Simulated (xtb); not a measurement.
## Energy and gradient calculation, with input and output: CCl₂FNOSi

- system: CCl₂FNOSi, multiplicity 3, SMILES O=C=N[Si](F)(Cl)Cl
- method: GFN2-xTB (xtb 6.7.1)

The geometry is that of the parent species in another charge or spin state. The geometry comes from this level: PBE0-D4/def2-TZVP.

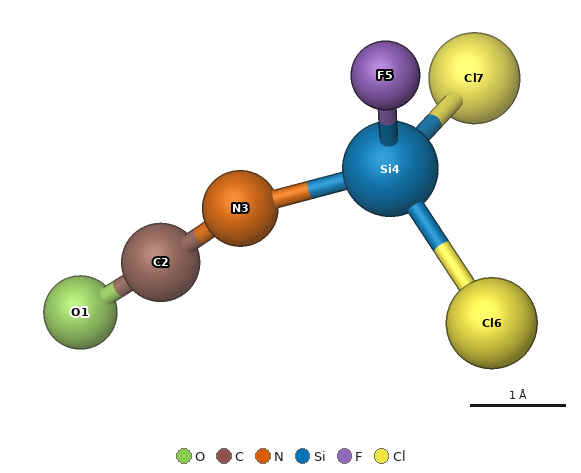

Fig. 1: The structure (ball-and-stick view, seen at a tilt; atoms are numbered from 1 in the order of the input).

**Input (coord)**
```
$coord
     -0.674443253879     -5.647068578219      0.111871786578  o
     -0.606413113392     -3.488245453447     -0.236215765578  c
     -0.593185030520     -1.265927530887     -0.681435240540  n
      0.202578640560      1.747807692666     -0.100533429830  si
     -0.954500665548      3.416435860711     -2.270883883963  f
     -1.245707461353      2.921138643447      3.222172015099  cl
      3.986944177735      2.187169016642     -0.131524938274  cl
$end
```

Hardware: 1 thread of Intel Xeon (Sapphire Rapids), 16 GiB of memory available, shared host.

Launch command:
```bash
xtb --grad --uhf 2 --gfn 2 -- coord > run.log
```

**Log**
```
* xtb version 6.7.1
   ID    Z sym.   atoms
    1    8 o      1
    2    6 c      2
    3    7 n      3
    4   14 si     4
    5    9 f      5
    6   17 cl     6, 7

           -------------------------------------------------
          |                Calculation Setup                |
           -------------------------------------------------

          program call               : xtb --grad --uhf 2 --gfn 2 -- coord
          coordinate file            : coord
          omp threads                :                     1

           -------------------------------------------------
          |                 G F N 2 - x T B                 |
           -------------------------------------------------

      * Hamiltonian:
        H0-scaling (s, p, d)           1.850000    2.230000    2.230000
        zeta-weighting                 0.500000
      * Dispersion:
        s8                             2.700000
        a1                             0.520000
        a2                             5.000000
        s9                             5.000000
      * Repulsion:
        kExp                           1.500000    1.000000
        rExp                           1.000000
      * Coulomb:
        alpha                          2.000000
        third order                    shell-resolved
        anisotropic                    true
        a3                             3.000000
        a5                             4.000000
        cn-shift                       1.200000
        cn-exp                         4.000000
        max-rad                        5.000000

          ...................................................
          :                      SETUP                      :
          :.................................................:
          :  # basis functions                  46          :
          :  # atomic orbitals                  43          :
          :  # shells                           17          :
          :  # electrons                        40          :
          :  max. iterations                   250          :
          :  Hamiltonian                  GFN2-xTB          :
          :  restarted?                      false          :
          :  GBSA solvation                  false          :
          :  PC potential                    false          :
          :  electronic temp.          300.0000000     K    :
          :  accuracy                    1.0000000          :
          :  -> integral cutoff          0.2500000E+02      :
          :  -> integral neglect         0.1000000E-07      :
          :  -> SCF convergence          0.1000000E-05 Eh   :
          :  -> wf. convergence          0.1000000E-03 e    :
          :  Broyden damping             0.4000000          :
          :  net charge                          0          :
          :  unpaired electrons                  2          :
          ...................................................

 iter      E             dE          RMSdq      gap      omega  full diag
   1    -24.7408043 -0.247408E+02  0.706E+00    0.05       0.0  T
   2    -24.7243940  0.164102E-01  0.593E+00    0.00       1.0  T
   3    -24.7821709 -0.577769E-01  0.383E+00    0.02       1.0  T
   4    -24.7334802  0.486907E-01  0.304E+00    0.04       1.0  T
   5    -24.7822400 -0.487599E-01  0.262E+00    0.02       1.0  T
   6    -24.8057828 -0.235428E-01  0.189E+00    0.02       1.0  T
   7    -24.8177652 -0.119823E-01  0.142E+00    0.02       1.0  T
   8    -24.8198865 -0.212130E-02  0.164E+00    0.02       1.0  T
   9    -24.8196872  0.199259E-03  0.136E+00    0.02       1.0  T
  10    -24.8130364  0.665082E-02  0.131E+00    0.02       1.0  T
  11    -24.8158969 -0.286051E-02  0.105E+00    0.02       1.0  T
  12    -24.8151208  0.776124E-03  0.112E+00    0.02       1.0  T
  13    -24.8180085 -0.288768E-02  0.886E-01    0.02       1.0  T
  14    -24.8221608 -0.415231E-02  0.248E-01    0.03       1.0  T
  15    -24.8225274 -0.366665E-03  0.985E-02    0.03       1.0  T
  16    -24.8225350 -0.751045E-05  0.112E-01    0.03       1.0  T
  17    -24.8225505 -0.155774E-04  0.222E-02    0.03       1.7  T
  18    -24.8225244  0.261037E-04  0.713E-02    0.03       1.0  T
  19    -24.8225400 -0.155780E-04  0.439E-02    0.03       1.0  T
  20    -24.8225506 -0.105641E-04  0.947E-03    0.03       4.0  T
  21    -24.8225509 -0.347576E-06  0.691E-03    0.03       5.5  T
  22    -24.8225509 -0.416875E-08  0.565E-03    0.03       6.7  T
  23    -24.8225509  0.739202E-08  0.477E-03    0.03       7.9  T
  24    -24.8225509 -0.360793E-07  0.913E-04    0.03      41.4  T
  25    -24.8225509  0.395702E-08  0.115E-03    0.03      33.0  T
  26    -24.8225510 -0.442014E-08  0.850E-04    0.03      44.5  T

   *** convergence criteria satisfied after 26 iterations ***

         #    Occupation            Energy/Eh            Energy/eV
      -------------------------------------------------------------
         1        2.0000           -1.1017568             -29.9803
       ...           ...                  ...                  ...
        15        2.0000           -0.4897728             -13.3274
        16        2.0000           -0.4842153             -13.1762
        17        1.9999           -0.4818445             -13.1117
        18        1.9467           -0.4752567             -12.9324
        19        1.6387           -0.4730654             -12.8728
        20        1.4147           -0.4721967             -12.8491
        21        0.6383           -0.2242478              -6.1021 (HOMO)
        22        0.3617           -0.2231683              -6.0727 (LUMO)
        23                         -0.1740568              -4.7363
        24                         -0.1360375              -3.7018
        25                         -0.1276715              -3.4741
        26                         -0.0882869              -2.4024
       ...                                ...                  ...
        43                          1.3275557              36.1246
      -------------------------------------------------------------
                  HL-Gap            0.0010795 Eh            0.0294 eV
             Fermi-level           -0.3481161 Eh           -9.4727 eV

 transition dipole moment (au) for excitation:          20          21
     X       Y       Z
   0.1786   0.0088  -0.1099  total (au/Debye):    0.210   0.534
 dE (eV)             :    6.747
 oscillator strength :  0.10299E-01

 SCC (total)                   0 d,  0 h,  0 min,  0.014 sec
 SCC setup                      ...        0 min,  0.000 sec (  0.602%)
 Dispersion                     ...        0 min,  0.000 sec (  0.189%)
 classical contributions        ...        0 min,  0.000 sec (  0.089%)
 integral evaluation            ...        0 min,  0.001 sec (  9.565%)
 iterations                     ...        0 min,  0.008 sec ( 59.177%)
 molecular gradient             ...        0 min,  0.002 sec ( 16.684%)
 printout                       ...        0 min,  0.002 sec ( 13.621%)

         :::::::::::::::::::::::::::::::::::::::::::::::::::::
         ::                     SUMMARY                     ::
         :::::::::::::::::::::::::::::::::::::::::::::::::::::
         :: total energy             -24.645586165920 Eh    ::
         :: gradient norm              0.134079459488 Eh/a0 ::
         :: HOMO-LUMO gap              0.029374075576 eV    ::
         ::.................................................::
         :: SCC energy               -24.822542571699 Eh    ::
         :: -> isotropic ES            0.041209937711 Eh    ::
         :: -> anisotropic ES          0.002530521620 Eh    ::
         :: -> anisotropic XC          0.000469745200 Eh    ::
         :: -> dispersion             -0.007023064522 Eh    ::
         :: repulsion energy           0.176956405779 Eh    ::
         :: add. restraining           0.000000000000 Eh    ::
         :: total charge              -0.000000000000 e     ::
         :::::::::::::::::::::::::::::::::::::::::::::::::::::

           -------------------------------------------------
          |                Property Printout                |
           -------------------------------------------------

    * Orbital Energies and Occupations

         #    Occupation            Energy/Eh            Energy/eV
      -------------------------------------------------------------
         1        2.0000           -1.1017568             -29.9803
       ...           ...                  ...                  ...
         9        2.0000           -0.5868895             -15.9701
        10        2.0000           -0.5589859             -15.2108
        11        2.0000           -0.5545679             -15.0906
        12        2.0000           -0.5520852             -15.0230
        13        2.0000           -0.5252393             -14.2925
        14        2.0000           -0.5087498             -13.8438
        15        2.0000           -0.4897728             -13.3274
        16        2.0000           -0.4842153             -13.1762
        17        1.9999           -0.4818445             -13.1117
        18        1.9467           -0.4752567             -12.9324
        19        1.6387           -0.4730654             -12.8728
        20        1.4147           -0.4721967             -12.8491
        21        0.6383           -0.2242478              -6.1021 (HOMO)
        22        0.3617           -0.2231683              -6.0727 (LUMO)
        23                         -0.1740568              -4.7363
        24                         -0.1360375              -3.7018
        25                         -0.1276715              -3.4741
        26                         -0.0882869              -2.4024
        27                         -0.0376146              -1.0235
        28                         -0.0307835              -0.8377
        29                         -0.0306532              -0.8341
        30                         -0.0284103              -0.7731
        31                         -0.0283440              -0.7713
        32                         -0.0283363              -0.7711
       ...                                ...                  ...
        43                          1.3275557              36.1246
      -------------------------------------------------------------
                  HL-Gap            0.0010795 Eh            0.0294 eV
             Fermi-level           -0.3481161 Eh           -9.4727 eV

     #   Z          covCN         q      C6AA      α(0)
     1   8 o        0.856    -0.235    18.652     5.790
     2   6 c        1.794     0.239    25.636     8.183
     3   7 n        1.732    -0.191    25.892     7.529
     4  14 si       3.163     0.536   145.542    25.634
     5   9 f        0.706    -0.208    11.330     3.975
     6  17 cl       0.808    -0.071   101.251    15.393
     7  17 cl       0.808    -0.070   101.241    15.392

 Mol. C6AA /au·bohr⁶  :       2438.891812
 Mol. C8AA /au·bohr⁸  :      97508.866230
 Mol. α(0) /au        :         81.895527

Wiberg/Mayer (AO) data.
largest (>0.10) Wiberg bond orders for each atom

 ---------------------------------------------------------------------------
     #   Z sym  total        # sym  WBO       # sym  WBO       # sym  WBO
 ---------------------------------------------------------------------------
     1   8 o    1.976 --     2 c    1.778
     2   6 c    3.470 --     1 o    1.778     3 n    1.595
     3   7 n    3.056 --     2 c    1.595     4 si   1.126
     4  14 si   4.271 --     3 n    1.126     5 f    1.116     6 cl   0.956
                             7 cl   0.956
     5   9 f    1.262 --     4 si   1.116
     6  17 cl   1.201 --     4 si   0.956
     7  17 cl   1.202 --     4 si   0.956
 ---------------------------------------------------------------------------

Topologies differ in total number of bonds
Writing topology from bond orders to xtbtopo.mol

molecular dipole:
                 x           y           z       tot (Debye)
 q only:        0.242       0.603       0.248
   full:        0.270       0.837       0.244       2.321
molecular quadrupole (traceless):
                xx          xy          yy          xz          yz          zz
 q only:        2.773      -0.032      -4.947      -0.250       1.583       2.174
  q+dip:        2.896      -0.108      -4.906      -0.611       1.537       2.010
   full:        3.628       0.016      -5.758      -1.137       2.139       2.130

           -------------------------------------------------
          | TOTAL ENERGY              -24.645586165920 Eh   |
          | GRADIENT NORM               0.134079459488 Eh/α |
          | HOMO-LUMO GAP               0.029374075576 eV   |
           -------------------------------------------------

------------------------------------------------------------------------
------------------------------------------------------------------------
 total:
 *  cpu-time:     0 d,  0 h,  0 min,  0.022 sec
 * ratio c/w:     1.000 speedup
 SCF:
 *  cpu-time:     0 d,  0 h,  0 min,  0.014 sec
 * ratio c/w:     1.000 speedup
```

**Standard error**
```
normal termination of xtb
```

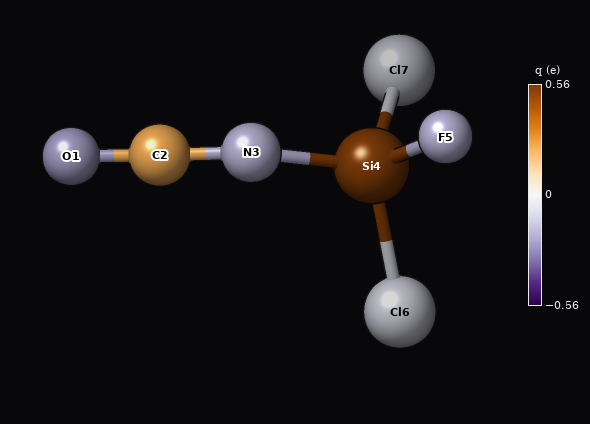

Fig. 2: Mulliken charges, as the colour of each atom (ball-and-stick view, seen at a tilt; atoms are numbered from 1 in the order of the input). By element: O −0.24, C +0.24, N −0.19, Si +0.54, F −0.21 and Cl −0.07 e.

**Summary**

- outcome: converged
- electrons treated: 40
- total energy: −24.645586 hartree
- dispersion energy: −0.007023 hartree
- basis functions: 46
- largest force: 4.742 eV/Å
- dipole moment: 2.32 D
- peak memory: 0.07 GiB
